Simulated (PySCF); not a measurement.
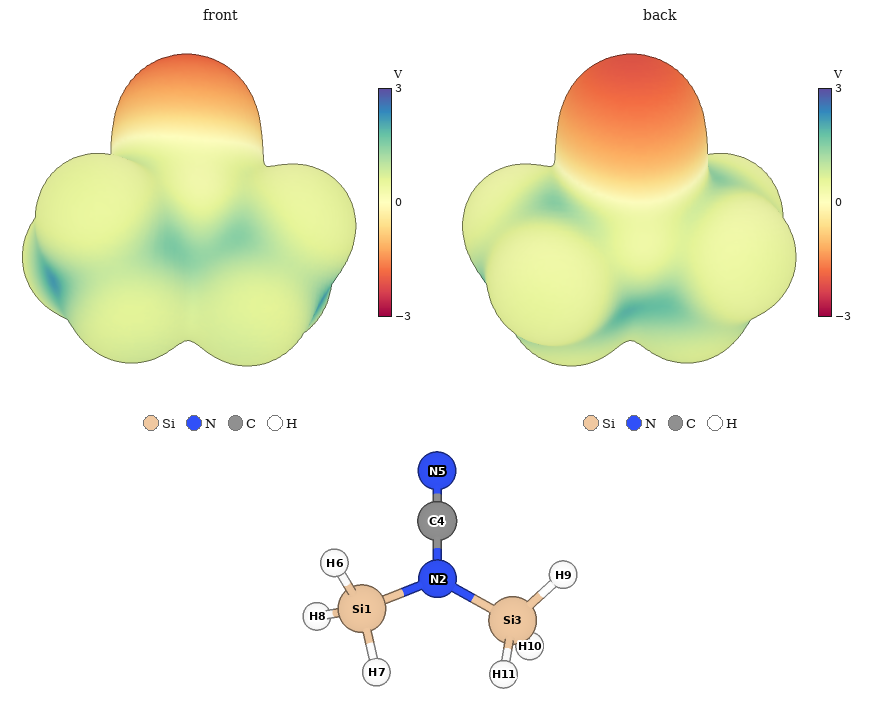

*CH₆N₂Si₂. The electrostatic potential painted on the density surface at 0.002 e/bohr³, seen from the front and from behind; red is negative and blue positive. The bare structure is drawn below in the same view.*

Geometry: PBE0-D3(BJ)/def2-SVP.

Level of theory: PySCF 2.14.0, PBE0/pcSseg-2, SCF density, gas phase, non-relativistic.

```xyz
11

Si    1.6313   -0.3386   -0.1745
N    -0.0037    0.3372    0.0529
Si   -1.5394   -0.5616   -0.0821
C    -0.0829    1.6194    0.4264
N    -0.1521    2.7352    0.7498
H     2.3454    0.4403   -1.2231
H     1.4235   -1.7498   -0.5977
H     2.3856   -0.2774    1.1083
H    -2.5039    0.2704   -0.8510
H    -2.0874   -0.8608    1.2711
H    -1.2122   -1.8233   -0.7994
```

Question: Which sites attract a positive test charge, and which a negative one?

Answer: A positive charge is drawn to the negative regions and a negative charge to the positive ones. The most negative region (about −2.0 V) lies over N5, the most positive (about +2.0 V) over Si1 and Si3. N5 is a likely acceptor of a hydrogen bond.

Question: How polar is the molecule by this calculation?

Answer: Its dipole moment is 4.64 D.

The PBE0/pcSseg-2 NMR shielding run behind this (11 atoms in its input) took 59 s of wall time on one thread of Intel Xeon Platinum 8259CL, with a peak memory of 1 GiB. The host was shared with other jobs.
